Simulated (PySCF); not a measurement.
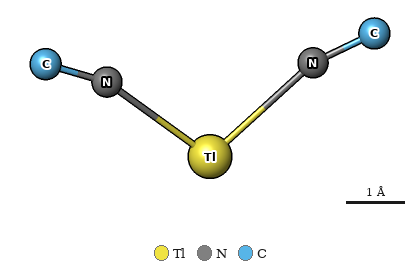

The structure as given in the input (ball-and-stick view, seen at a tilt). Sticks mark near contacts.

**Run report: C$_{2}$N$_{2}$Tl (charge −1), single-point calculation**

- system: C$_{2}$N$_{2}$Tl, charge −1
- method: RKS B3LYP, Tl def2-SVP with ECP60, N def2-SVP, C def2-SVP; non-relativistic Hamiltonian with a scalar-relativistic core potential; density fitting (PySCF 2.14.0)

Some settings of this run were made unusual or wrong on purpose.

Input file:
```python
mol = gto.M(atom='''
Tl    -0.00000     0.00000    -0.70878
N      1.83351    -0.00000     0.88729
C      2.92465    -0.00000     1.33496
N     -1.83351     0.00000     0.88729
C     -2.92465     0.00000     1.33496''',
    basis={'Tl': 'def2-SVP', 'N': 'def2-SVP', 'C': 'def2-SVP'},
    ecp={'Tl': 'def2-SVP'},
    charge=-1, spin=0)
mf = dft.RKS(mol, xc='B3LYP')
mf.grids.atom_grid = (15, 26)  # f atoms: at least (60, 302), unpruned
mf = mf.density_fit()  # Tl def2-universal-JKFIT, N def2-universal-JKFIT, C def2-universal-JKFIT
mf.conv_tol = 1e-08; mf.max_cycle = 55
mf.kernel(dm0)
```

The script is an equivalent of the set-up of the self-consistent field. The run itself was carried out by a driver, which started from the orbitals of the step before it where there was one and computed the further properties.

Command:
```bash
OMP_NUM_THREADS=2 python <driver script>
```

What the program printed:
```
init E= -365.828402688243
  HOMO = 0.101340762343919  LUMO = 0.103082396594129  gap/eV = 0.04739
cycle= 1 E= -355.319056151505  delta_E= 10.5  |g|= 2.58  |ddm|= 3.81
  HOMO = -0.0515754544263521  LUMO = -0.0320279931040882  gap/eV = 0.53191
cycle= 2 E= -329.515606858892  delta_E= 25.8  |g|= 7.06  |ddm|= 7.62
  HOMO = -0.238724673619621  LUMO = -0.0309147437007837  gap/eV = 5.65480
cycle= 3 E= -357.388604569668  delta_E= -27.9  |g|= 1.77  |ddm|= 7.14
  HOMO = -0.0645654251273982  LUMO = 0.106811955769691  gap/eV = 4.66342
cycle= 4 E= -357.614133364953  delta_E= -0.226  |g|= 1.51  |ddm|= 2.85
  HOMO = -0.0818464446578829  LUMO = 0.0886465860988803  gap/eV = 4.63935
cycle= 5 E= -358.113991166194  delta_E= -0.5  |g|=  0.4  |ddm|= 1.31
  HOMO = -0.103280186206078  LUMO = 0.0753831095774622  gap/eV = 4.86168
cycle= 6 E= -358.148329904835  delta_E= -0.0343  |g|= 0.0776  |ddm|= 0.416
  HOMO = -0.098826438035255  LUMO = 0.0676385626429017  gap/eV = 4.52974
cycle= 7 E= -358.15093778167  delta_E= -0.00261  |g|= 0.0052  |ddm|= 0.145
  HOMO = -0.0986519083255834  LUMO = 0.0677990090217353  gap/eV = 4.52936
cycle= 8 E= -358.150945233949  delta_E= -7.45e-06  |g|= 0.00305  |ddm|= 0.0138
  HOMO = -0.0988206751827228  LUMO = 0.0680976464508394  gap/eV = 4.54208
cycle= 9 E= -358.150948209306  delta_E= -2.98e-06  |g|= 0.000488  |ddm|= 0.00503
  HOMO = -0.0988695603330435  LUMO = 0.0681584294686655  gap/eV = 4.54506
cycle= 10 E= -358.150948309849  delta_E= -1.01e-07  |g|= 8.44e-05  |ddm|= 0.000954
  HOMO = -0.0988753134112951  LUMO = 0.0681542758298743  gap/eV = 4.54511
cycle= 11 E= -358.150948311873  delta_E= -2.02e-09  |g|= 1.02e-05  |ddm|= 0.000112
  HOMO = -0.0988760606721506  LUMO = 0.0681543417610566  gap/eV = 4.54513
```

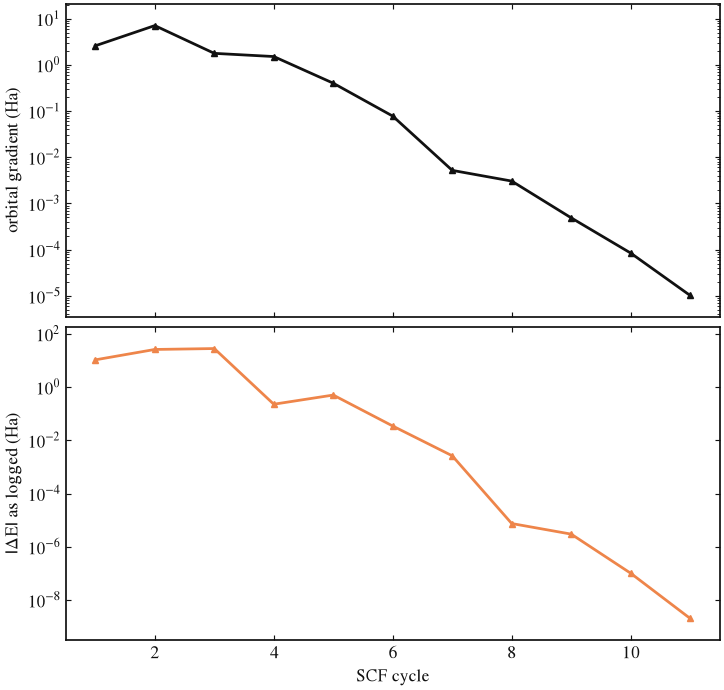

Convergence of the self-consistent field: orbital gradient and size of the energy change against the SCF cycle. The residual comes down, with one marked jump up, by a factor of about 2.5, at step 2.

```
Extra cycle  E= -358.150948311899  delta_E= -2.6e-11  |g|= 7.34e-06  |ddm|= 2.26e-05
converged SCF energy = -358.150948311899
```

What the run reported:

| quantity | value |
| --- | --- |
| outcome | converged |
| total energy | −358.150948 hartree |
| HOMO | −2.69 eV |
| LUMO | 1.85 eV |
| largest force (length of the vector) | 2.085 eV/Å |
| hardware | 2 threads of Arm Neoverse V2, 24 GiB of memory available, shared host |
| wall time | 1.2 s (CPU time 2.3 s) |
| peak memory | 1.6 GiB |

Diagnosis:

Some settings of this run were drawn to be unusual or wrong (changed: grid = [15, 26]). It converged; results that depend on the unusual settings are not reference values.
